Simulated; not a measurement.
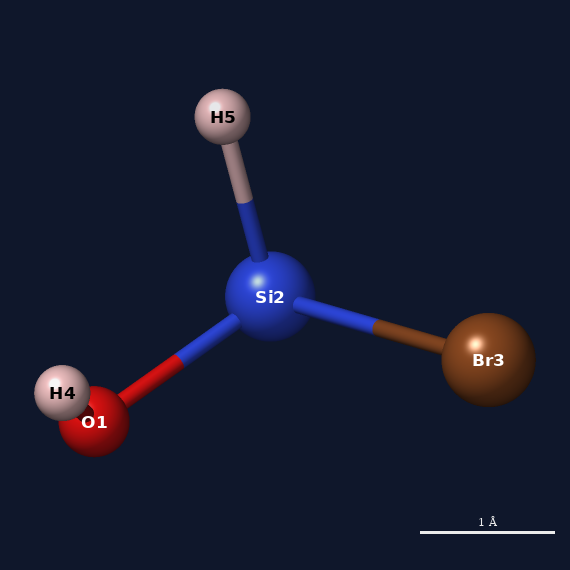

The atoms are numbered. State: charge −1, singlet. The geometry was computed by an optimisation with PBE0-D4/def2-TZVPD. No frequency run is at hand to confirm it as a minimum.

**What is the geometry at O1?**

O1 has 2 neighbours (Si2 at 1.71, H4 at 0.96 Å); the arrangement is bent.

**How are the neighbours of atom 2 arranged?**

Si2 has 3 neighbours (O1 at 1.71, Br3 at 2.49, H5 at 1.55 Å); the arrangement is trigonal pyramidal.

Run time: the PBE0-D4/def2-TZVPD relaxation behind this (5 atoms in its input) took 32 s of wall time on 2 threads of Arm Neoverse V1. The host was shared, and the program was a development build.
